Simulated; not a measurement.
How methods differ on BNH3 (SMILES B[NH])

The species is BNH3 (5 atoms), meant as a doublet with charge 0. As SMILES, `B[NH]`. Geometry: optimised at PBE0/def2-SVP.

```
atom    x (Å)    y (Å)    z (Å)
   B  -0.3059  -0.3794  -0.0671
   N   0.5485   0.6360   0.0462
   H  -0.4565  -1.1597   0.8612
   H  -0.9460  -0.5433  -1.0927
   H   1.2098   1.3728   0.2109
```

Quantity: the dissociation energy of the N2–B1 bond into singlet NH and doublet BH2 (shapes relaxed at PBE0/def2-SVP, no zero-point term), in eV. The values are calculated.

```json
{"level": "U-r2SCAN/def2-TZVPP", "kind": "meta-GGA", "program": "unnamed code", "value (eV)": "8.12", "less CCSD(T)/def2-TZVPP": "+0.96", "CPU time (all runs)": "2.4 s"}
{"level": "UB3LYP/def2-TZVPP", "kind": "global hybrid", "program": "unnamed code", "value (eV)": "7.68", "less CCSD(T)/def2-TZVPP": "+0.52", "CPU time (all runs)": "1.5 s"}
{"level": "UPBE0-D4/def2-TZVPP", "kind": "global hybrid", "program": "unnamed code", "value (eV)": "7.95", "less CCSD(T)/def2-TZVPP": "+0.79", "CPU time (all runs)": "1.4 s"}
{"level": "U-wB97M-V/def2-TZVPP", "kind": "range-separated hybrid", "program": "unnamed code", "value (eV)": "7.62", "less CCSD(T)/def2-TZVPP": "+0.46", "CPU time (all runs)": "4 s"}
{"level": "UCAM-B3LYP/def2-TZVPP", "kind": "range-separated hybrid", "program": "unnamed code", "value (eV)": "7.76", "less CCSD(T)/def2-TZVPP": "+0.60", "CPU time (all runs)": "1.7 s"}
{"level": "UB2PLYP/def2-TZVPP", "kind": "double hybrid", "program": "unnamed code", "value (eV)": "7.63", "less CCSD(T)/def2-TZVPP": "+0.47", "CPU time (all runs)": "1.9 s"}
{"level": "UMP2/def2-TZVPP", "kind": "perturbation theory", "program": "unnamed code", "value (eV)": "7.61", "less CCSD(T)/def2-TZVPP": "+0.45", "CPU time (all runs)": "0.92 s"}
{"level": "UCCSD(T)/def2-TZVPP", "kind": "coupled cluster or CI", "program": "unnamed code", "value (eV)": "7.16", "less CCSD(T)/def2-TZVPP": "0.00", "CPU time (all runs)": "6.4 s"}
```

Differences are taken from UCCSD(T)/def2-TZVPP for orientation; it has basis-set and higher-order errors of its own. The values span 7.16 to 8.12 eV. A fragment with an even electron count was run as a singlet and may have a lower triplet. Measured bond enthalpies also hold zero-point and thermal terms, a few tenths of an eV less. CPU times are rough (shared hosts): they show what a rung costs within a factor of a few.

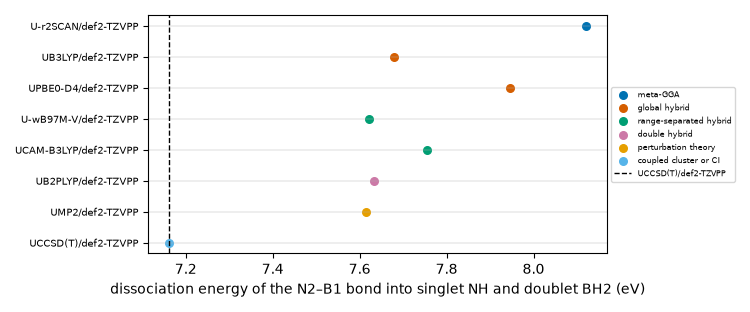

The values of the table, level by level.
